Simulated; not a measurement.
**AlFH3NO: density, localisation and related maps**

```xyz
7

Al   -0.7570   -0.1122   -0.1103
F    -2.4241   -0.0805   -0.1270
N    -0.0182    0.5356    1.5959
O     0.0235   -0.8694    1.2959
H     0.9290    0.8809    1.7649
H     0.0385    0.1898   -1.4286
H    -0.5738    0.6873    2.4410
```

Geometry: PBE0-D3(BJ)/def2-SVP.

All numbers below come from an electronic-structure code, isolated molecule in a Gaussian basis; Kohn-Sham density functional theory, functional PBE0.

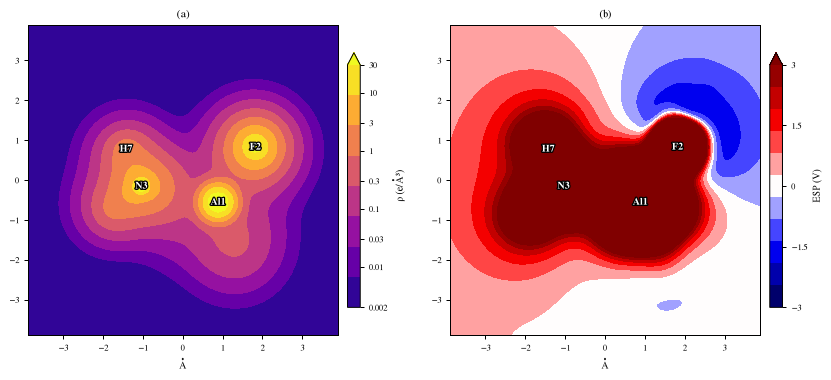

Figure 1. (a) electron density; (b) molecular electrostatic potential on the plane of atoms F2, Al1 and N3.

### Describe what can be read from this map.

- The section cuts through Al, F, N and H sites.
- Al–F (1.67 Å): ρ is about 0.87 e/Å³ halfway.
- Al–N (1.97 Å): ρ is about 0.53 e/Å³ halfway.
- N–H (1.02 Å): ρ is about 2.9 e/Å³ halfway.
- In this plane, outside the dense part of the molecule, the potential is most negative (−1.7 V) near F2.

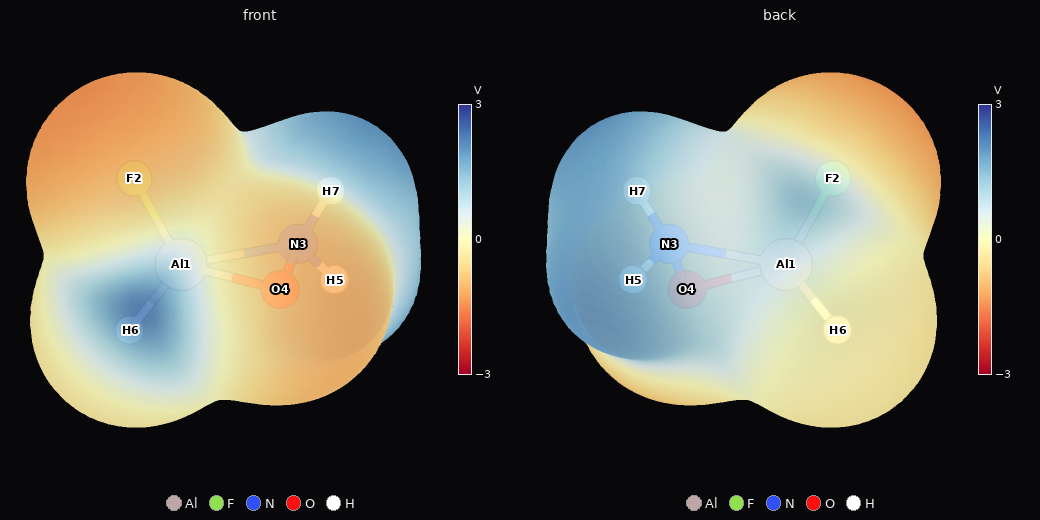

Figure 2. The electrostatic potential painted on the density surface at 0.001 e/bohr³, seen from the front and from behind; red is negative and blue positive.

### Describe the electrostatic potential map.

The most negative region (about −1.4 V) lies over F2, the most positive (about +2.2 V) over Al1.

### What dipole moment does the calculation give?

Its dipole moment is 3.38 D.

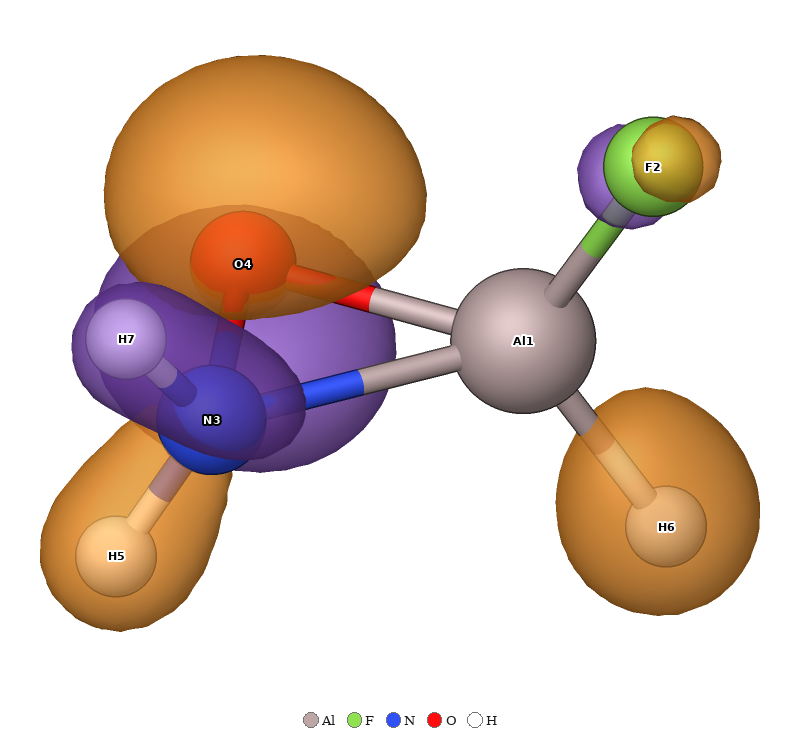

Figure 3. The HOMO−1 at ±0.15 Å⁻³ᐟ² (orange and purple are the two phases), seen at an oblique angle.

### Where does this orbital lie, and at what energy?

Its weight (Hirshfeld) is mainly on O4 (about 70 %), N3 (about 10 %) and H6 (about 5 %); largely a lone pair of O4. Its energy is −8.66 eV.

Timing: the run behind this (7 atoms in its input) took 2.3 s of wall time on one thread of AMD EPYC 9R45 (Zen 5). Launch command: `dft run input.yaml --threads 1 --pin off --max-ram 2610MiB --events-out events.jsonl --progress --plain --runs-dir runs`. The host was shared with other jobs. The program was a development build.
